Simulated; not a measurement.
A series of calculations on C4H9NOSi

## 1. Relaxation

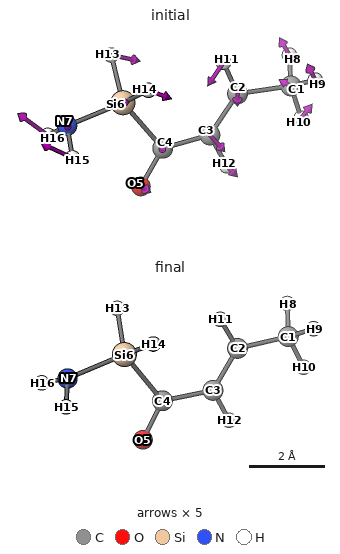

The structure of C4H9NOSi before (top) and after (bottom) a relaxation, at one scale. The purple arrows give the displacements, 5 times their true length.

Style: ball-and-stick. Shown at a tilt.

The run was meant to prepare an end point of a later path (torsion) calculation, from a guessed geometry; whether the relaxed structure still is that end point isn't judged here.

These are results of RHF/def2-SVP, not measurements.

The input:
```yaml
crystal:
  periodic: [false, false, false]
  atoms:
    - { symbol: C, position_ang: [2.0602, -1.5186, 1.7403] }
    - { symbol: C, position_ang: [0.9319, -0.8884, 0.8694] }
    - { symbol: C, position_ang: [0.9157, 0.3909, 0.4386] }
    - { symbol: C, position_ang: [0.0098, 1.0773, -0.4001] }
    - { symbol: O, position_ang: [0.0853, 2.241, -0.7181] }
    - { symbol: Si, position_ang: [-1.6152, 0.2385, -1.0697] }
    - { symbol: "N", position_ang: [-2.5711, 1.2583, -2.014] }
    - { symbol: H, position_ang: [1.6207, -1.8178, 2.6612] }
    - { symbol: H, position_ang: [2.4802, -2.3035, 1.2561] }
    - { symbol: H, position_ang: [2.7979, -0.747, 1.9918] }
    - { symbol: H, position_ang: [0.1257, -1.5711, 0.6286] }
    - { symbol: H, position_ang: [1.7868, 1.0554, 0.7532] }
    - { symbol: H, position_ang: [-2.5296, -0.2416, 0.0147] }
    - { symbol: H, position_ang: [-1.295, -0.9144, -1.9218] }
    - { symbol: H, position_ang: [-2.0123, 1.6145, -2.7583] }
    - { symbol: H, position_ang: [-2.8138, 2.1038, -1.4277] }
basis:
  gaussian: { orbitals: def2-SVP }
hamiltonian:
  xc: hf
relax:
  f_tol: 0.015
  max_steps: 40
output:
  orbitals: {}
```

Launched with:
```bash
dft run input.yaml --threads 2 --pin off --max-ram 3072MiB --backend cpu --events-out ev --progress --plain --runs-dir out
```

Question: What changed between the two?

Answer: The energy falls by 0.754 eV in 9 accepted moves (10 points after the start). The largest force component goes from 4.5 to 0.0085 eV/Å. The line search rejected the trial step at point 7 of the run, counted from 0. H16 moves most after the best rigid fit: 0.25 Å. Largest moves by element: H 0.25 Å, C 0.14 Å, O 0.08 Å, Si 0.04 Å, N 0.04 Å. Some distances before and after: C1–H9 1.013 → 1.093 Å, C3–C4 1.413 → 1.486 Å, C1–C2 1.558 → 1.497 Å, N7–H16 1.057 → 1.002 Å. Bond angles that change, for instance: Si6–N7–H15 108.4° → 119.0°, C2–C3–C4 131.1° → 124.0°, C3–C4–O5 125.7° → 119.5°.

Limits of the set-up: Hartree-Fock leaves out electron correlation.

## 2. Relaxation

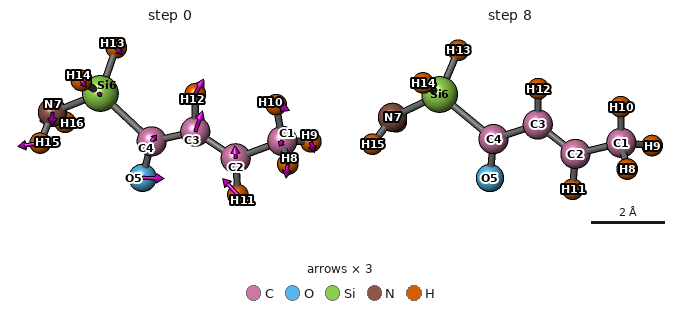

The structure of C4H9NOSi before (left) and after (right) a relaxation, at one scale. The purple arrows give the displacements, magnified 3 times.

A ball-and-stick model, seen at a tilt.

The run was meant to prepare an end point of a later path (torsion) calculation, from a guessed geometry; whether the relaxed structure still is that end point isn't judged here.

These are results of an electronic-structure code, RHF/def2-SVP, not measurements. Set-up: no spin polarisation; force threshold 0.015 eV/Å; at most 40 steps.

What changed between the two?

Answer. The energy falls by 18.0 kcal/mol in 8 geometry steps. The largest force component goes from 4.5 to 0.012 eV/Å. H16 moves most after the best rigid fit: 0.25 Å. By element the largest moves are H 0.25 Å, O 0.22 Å, C 0.22 Å, N 0.14 Å, Si 0.05 Å. Among the contacts that change: C3–C4 1.413 → 1.494 Å, C1–H9 1.013 → 1.093 Å, C1–C2 1.558 → 1.496 Å, N7–H16 1.057 → 1.002 Å. Bond angles that change, for instance: Si6–N7–H15 108.4° → 119.3°, C2–C3–C4 131.1° → 121.8°, C4–Si6–H13 113.5° → 107.2°. Cost: 20 s on 2 threads of Intel(R) Xeon(R) Platinum 8488C (Sapphire Rapids) (shared host), peak memory 0.42 GiB.

Limits of the set-up: Hartree-Fock leaves out electron correlation.

## 3. Path

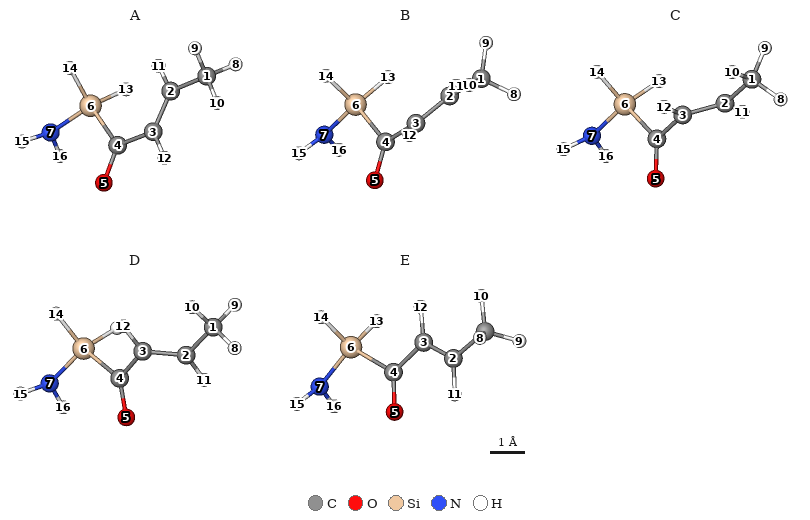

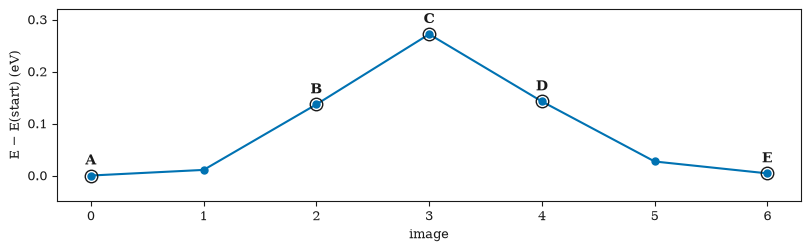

A search for the minimum-energy path of C4H9NOSi by the nudged elastic band. Images are numbered from 0 (start) to 6 (end). Frames A to E are images 0, 2, 3, 4, 6. Style: ball-and-stick. Shown from a free direction.

Computed with RHF/def2-SVP. Settings: 5 movable images; climbing image; force threshold 0.05 eV/Å; iteration limit 60; starting path by image-dependent pair potential.

### What happens along the path, and what is the barrier?

The motion is a rotation about the C3–C4 bond by about 180°. No bond forms or breaks between the ends. Among the angles between lasting bonds that change up to the highest image: C3–C4–Si6 124.2° → 119.2°, O5–C4–Si6 116.3° → 119.4°. The energy climbs by 0.272 eV to image 3 and then falls by 0.268 eV, so the end point sits at 0.004 eV. The band converged in 12 iterations. The largest component of the band force went from 0.86 to 0.027 eV/Å. The climbing image converged on the top of the path. Its vibrational analysis gives one imaginary mode (127i cm⁻¹), as a transition state must have.

Limits of the set-up: Hartree-Fock leaves out electron correlation.

Cost: 2.1 min on 2 threads of Intel(R) Xeon(R) Platinum 8488C (Sapphire Rapids), with other jobs on the host, peak memory 0.43 GiB.
